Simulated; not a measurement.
# Bands of 1T-CaF₂ monolayer along high-symmetry lines

1T-CaF₂ monolayer, a = 3.592 Å in the plane. The bands below were computed with PBE (a plane-wave cutoff of 420 eV and 18 × 18 × 1 k-points). Zero is the top of the valence band.

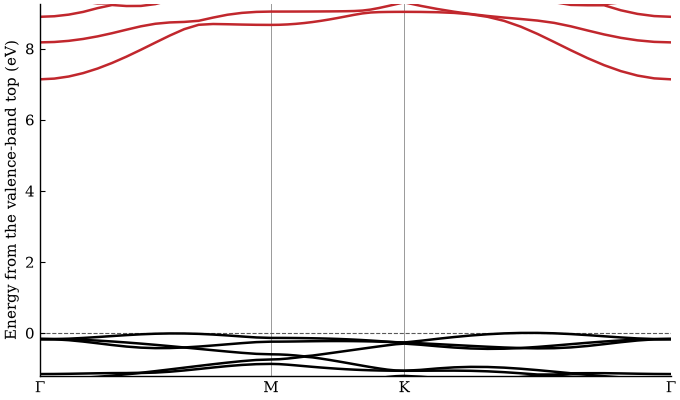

Along this path the valence-band top lies between Γ and K (about 50 % of the way from Γ) and the conduction-band bottom at Γ. The gap between them is 7.13 eV and indirect; the smallest vertical gap is 7.30 eV, at Γ. PBE as a rule gives too small a gap, so the measured one is probably larger.

| point | highest filled (eV) | lowest empty (eV) | difference (eV) |
| --- | --- | --- | --- |
| Γ | −0.17 | 7.13 | 7.30 |
| M | −0.14 | 8.67 | 8.81 |
| K | −0.27 | 9.03 | 9.30 |

The run (SCF, bands and DOS, PBE-D3(BJ), CaF2, 3 atoms, k-mesh 18×18×1, cutoff 420 eV) took 11 s on 2 threads of Intel Xeon Platinum 8259CL at 2.50GHz (Skylake/Cascade Lake), shared host.
